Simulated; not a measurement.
TaO2: single-point calculation

System: TaO2 (P-3m1, 6 atoms in the cell).
Method: DFT PBE+D3(BJ), scalar-relativistic, plane waves, PAW, no spin polarisation.

The structure was made by a generator, so it may or may not be a known phase. Figures and captions count atoms from 1; the log counts them from 0 in places.

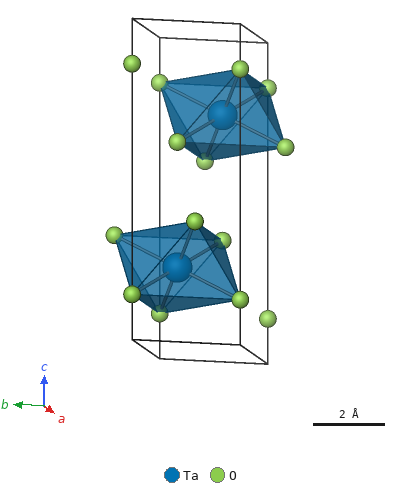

The structure as given in the input (polyhedral view of the cell of the calculation, seen at an oblique angle; polyhedra are completed across the faces of the cell). An atom can appear more than once, as a periodic image.

Input file:
```yaml
crystal:
  lattice:
    - [3.19294178, 0.0, 0.0]
    - [-1.59647089, 2.7651687, 0.0]
    - [0.0, 0.0, 9.26575147]
  atoms:
    - { symbol: Ta, position: [0.66666667, 0.33333333, 0.75] }
    - { symbol: Ta, position: [0.33333333, 0.66666667, 0.25] }
    - { symbol: O, position: [0.0, 0.0, 0.85915875] }
    - { symbol: O, position: [0.33333333, 0.66666667, 0.64084125] }
    - { symbol: O, position: [0.0, 0.0, 0.14084125] }
    - { symbol: O, position: [0.66666667, 0.33333333, 0.35915875] }
basis:
  ecutwfc: 420
kpoints:
  mp_grid: { grid: [6, 6, 2] }
hamiltonian:
  xc: pbe
  dispersion: d3bj
scf:
  occupations: { method: gaussian, width: 0.1 }
  lower_state_search: "off"
output:
  forces: true
  stress: true
  eigenvalues: true
```

Run on 1 thread of Intel Xeon @ 2.50GHz (Skylake/Cascade Lake), 189 GiB of memory available, shared host.

Launch command:
```bash
dft run input.yaml --threads 1 --pin off --max-ram 2560MiB --backend cpu --events-out ev --progress --plain --runs-dir out
```

Log:
```
Engine: dft, x86_64-unknown-linux-gnu
Pseudopotentials: kind: paw
Pseudopotential: Ta, paw, valence charge 13, recommended cutoff 420 eV (normal), Ta.paw
Pseudopotential: O, paw, valence charge 6, recommended cutoff 420 eV (normal), O.paw
Functional definition: PBE
  parameter kappa = 0.804
  parameter beta = 0.06672455060314922
  exchange = pbe_x(kappa = kappa, mu = beta*pi^2/3)
  correlation = pbe_c(beta = beta)
Crystal: 6 atoms, lattice volume = 81.808 Å³
Basis set: ecut = 420 eV, 1603 PW (Γ), exchange–correlation on 48×48×128 points (8 copies of the dense FFT grid, shifted against one another)
Bands: 31, of which v1, the nominal top of the filled ones, is band 25 counted from 1 (24 counted from 0)
Symmetry: 12 space group operations
Space group: P-3m1 (ITA 164), of the structure as read, at distance tolerance 4.3e-5 Å
k-points: 14 of 72
Non-local potential: Ta, projectors of the file, l = 0: 3, l = 1: 2, l = 2: 2, l = 3: 1
Non-local potential: O, projectors of the file, l = 0: 2, l = 1: 2, l = 2: 1
PAW form: soft (Blöchl's): semilocal exchange-correlation on the pseudo side does not see the compensation charge
PAW one-centre angular grid: Ta, 590 points (default); XC on 64 Gauss nodes
PAW one-centre angular grid: O, 110 points (default); XC on 64 Gauss nodes
Initial density: superposition of atomic densities (neutral atoms: chi_scale 0, normalization atom), corrected by the library's trained network
Initial wavefunctions: pseudopotential atomic-orbital guess
Functional: x = pbe(κ = 0.804, μ = 0.2195149727645171), c = pbe(β = 0.06672455060314922)
SCF iter   1: F=—  HF=-22138.974917 eV  |F-HF|=—  |Δ(HF+E_count)|=         —  Δρ=6.28e-3  dr2=1.71e-2  ethr=1.77e-3  ⟨swp⟩=6.4  Hψ=1863  notcnv=0
preconditioner: auto → LDOS  [metal: Δε(μ)=0.029 eV  Ē_g=10.642 eV  σ=0.100 eV  W_gap=0.16  n_scr=24 (ndim 8)  ℏωp=23.9 eV  f_vac=0.111  D(μ)=7.65/eV (n_scr^D=96)  β→1.0]
SCF iter   2: F=—  HF=-22138.974121 eV  |F-HF|=—  |Δ(HF+E_count)|=   7.97e-4  Δρ=3.43e-3  dr2=5.72e-3  ethr=3.43e-5  ⟨swp⟩=2.0  Hψ=818  notcnv=0  defer=3
SCF iter   3: F=—  HF=-22138.972873 eV  |F-HF|=—  |Δ(HF+E_count)|=   1.25e-3  Δρ=5.52e-4  dr2=2.85e-4  ethr=1.14e-5  ⟨swp⟩=2.0  Hψ=656  notcnv=0  defer=3
SCF iter   4: F=—  HF=-22138.972929 eV  |F-HF|=—  |Δ(HF+E_count)|=   5.55e-5  Δρ=2.21e-4  dr2=6.34e-5  ethr=5.69e-7  ⟨swp⟩=2.0  Hψ=626  notcnv=0  defer=3
SCF iter   5: F=—  HF=-22138.972716 eV  |F-HF|=—  |Δ(HF+E_count)|=   2.13e-4  Δρ=8.26e-5  dr2=1.06e-5  ethr=1.27e-7  ⟨swp⟩=2.3  Hψ=636  notcnv=0  defer=3
SCF iter   6: F=—  HF=-22138.972714 eV  |F-HF|=—  |Δ(HF+E_count)|=   1.89e-6  Δρ=2.98e-5  dr2=9.39e-7  ethr=2.12e-8  ⟨swp⟩=2.0  Hψ=605  notcnv=0  defer=3
SCF iter   7: F=-22138.972714 eV  HF=-22138.972714 eV  |F-HF|=1.33e-9  |Δ(HF+E_count)|=   3.31e-8  Δρ=4.68e-6  dr2=1.62e-8  ethr=2.00e-10  ⟨swp⟩=7.3  Hψ=2073  notcnv=0
SCF 1 converged in 7 iterations: F = -22138.972714 eV  dr2 = 1.62e-8
  greatest PAW one-centre occupation: 0.999 electrons in one spin orbital (limit 2), on the Ta atom at site 1 (counted from 0), in its partial waves of l = 0
```

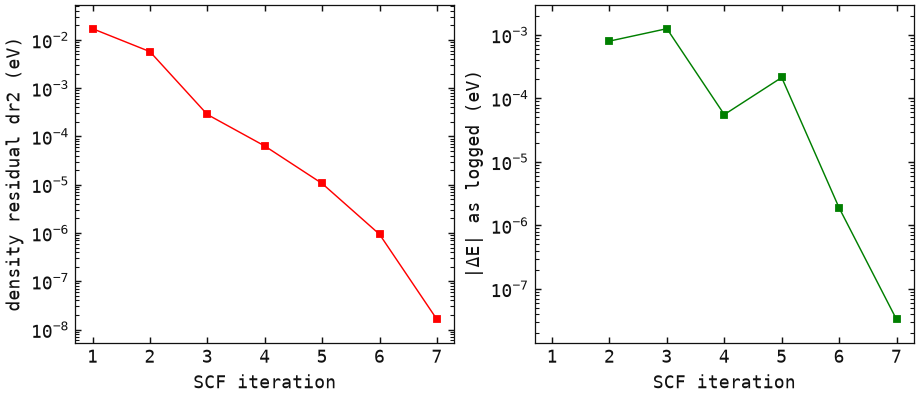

Convergence of the self-consistent field: density residual dr2 and size of the energy change against the SCF iteration. The residual falls at every step.

```
SCF converged after 7 iterations
Free energy (F): -22138.972714 eV
Harris-Foulkes:  -22138.972714 eV  (|F-HF|=1.33e-9)
Internal energy: -22138.933727 eV  (E = F + TS)
E sigma→0 (E₀):  -22138.953221 eV
Entropy (-TS):   -0.038987 eV (-6.498 meV/atom)
Fermi energy:    11.630450 eV
--- Per-component energies (eV) ---
  E_band       = -452.300741
  E_kinetic    = 1425.291573
  E_local      = -3569.986361  (includes V_loc(G=0)·N_el)
  E_nonlocal   = 218.352287
  E_hartree    = 1310.613368
  E_xc         = -729.092460
  E_vxc        = -780.641615  (∫ρ·V_xc dr)
  E_paw        = -17423.885290  (= ΣΔE_a)
  E_vpaw       = -366.554056  (= ΣTr[D̂ρ^β])
  E_aug_tail   = 0.010315  (compensation charges beyond the density's cutoff)
  E_ewald      = -3368.990251
  E_disp       = -1.246907  (pairwise vdW)
  E_smearing   = -0.038987  (= −TS)
  E_closure    = -0.000000  (closes the sum)
  Σ components = -22138.972714   (vs F -22138.972714, Δ=0.00e0)
--- Forces (eV/Å), atoms counted from 1 ---
  atom   1  Ta     0.00000000     0.00000000    -0.17462255
  atom   2  Ta     0.00000000    -0.00000000     0.17462255
  atom   3  O      0.00000000    -0.00000000    -0.19925040
  atom   4  O      0.00000000     0.00000000    -0.11189730
  atom   5  O     -0.00000000     0.00000000     0.19925040
  atom   6  O     -0.00000000    -0.00000000     0.11189730
  max |Σ_I F_I| component: 9.25e-18 eV/Å
--- Stress (GPa, compression-positive) ---
      -14.239623       0.000000       0.000000
        0.000000     -14.239623      -0.000000
        0.000000      -0.000000       1.395335
  P = ⅓ Tr σ = -9.0280 GPa (-90.280 kbar)
--- Band table (eV; the first three rows and the last of 14) ---
  k-point 0: bands = ["-58.6314", "-58.6313", "-25.1308", "-25.1276", "-24.9594", "-24.9594", "-24.9594", "-24.9594", "-9.7859", "-9.6143", "-8.0339", "-7.7982", "3.4859", "3.7744", "3.7744", "3.7944", "3.7944", "4.5727", "6.2147", "7.1718", "7.1718", "7.2173", "7.2173", "7.7401", "11.4701", "11.4701", "11.5024", "11.5024", "12.5922", "12.9142", "14.4399"]
  k-point 1: bands = ["-58.6314", "-58.6314", "-25.1293", "-25.1291", "-24.9594", "-24.9594", "-24.9594", "-24.9594", "-9.7214", "-9.6888", "-7.9360", "-7.8868", "3.7528", "3.7528", "3.8163", "3.8163", "3.8494", "3.9746", "6.9776", "7.1292", "7.1292", "7.1755", "7.2595", "7.2595", "11.4830", "11.4830", "11.4882", "11.4882", "12.5960", "13.0048", "14.8594"]
  k-point 2: bands = ["-58.6245", "-58.6245", "-25.1138", "-25.1132", "-25.0969", "-25.0949", "-24.9890", "-24.9889", "-9.4297", "-9.2598", "-8.2382", "-8.0335", "3.7063", "3.8187", "4.0555", "4.0868", "4.1039", "4.7343", "5.9969", "6.3280", "6.7799", "6.8127", "6.8155", "7.8070", "11.5048", "11.5858", "12.0729", "12.1055", "13.0478", "13.0854", "14.9458"]
  k-point 13: bands = ["-58.6005", "-58.6005", "-25.3524", "-25.3522", "-25.3521", "-25.3521", "-24.9956", "-24.9956", "-8.5551", "-8.4373", "-8.4373", "-8.3472", "4.2464", "4.2464", "4.2907", "4.4547", "4.5412", "4.5412", "5.7509", "6.1147", "6.1147", "6.7471", "6.7471", "6.7684", "11.7320", "11.7320", "12.8046", "12.8890", "12.8890", "13.0143", "16.3950"]
```

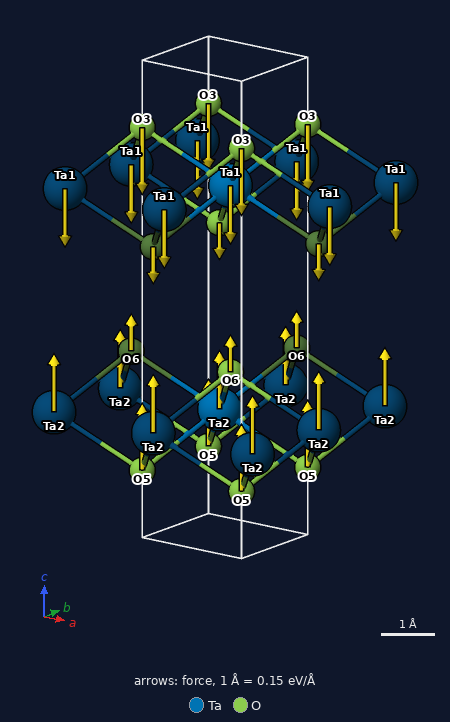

Forces on the atoms as yellow arrows (ball-and-stick view of the cell of the calculation, seen slightly off an axis; neighbours outside the cell are drawn fainter; atoms are numbered from 1 in the order of the input). The largest act on O3, O5 (0.20 eV/Å); Ta1, Ta2 (0.17 eV/Å); O4, O6 (0.11 eV/Å). The geometry is not a stationary point of this energy.

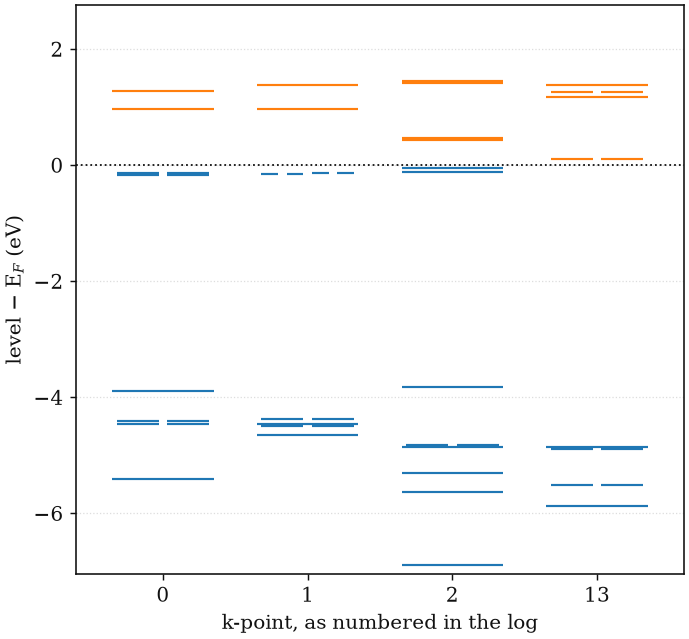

Kohn–Sham levels near the Fermi level (dotted) at the few k-points that the log prints; levels within 0.02 eV of each other stand side by side. The system is metallic on the full mesh.

Results in brief:

| quantity | value |
| --- | --- |
| outcome | converged |
| space group (tolerance 0.01 Å) | P-3m1 (164) |
| electrons treated | 50 |
| free energy | −22138.9727 eV |
| Fermi energy | 11.630 eV |
| gap on the k-point mesh | none (metallic) |
| pressure | −9.03 GPa |
| largest force (length of the vector) | 0.199 eV/Å |
| wall time | 4.6 s |
| peak memory | 0.36 GiB |

Remarks:

Spin–orbit coupling is left out, which matters for Ta.
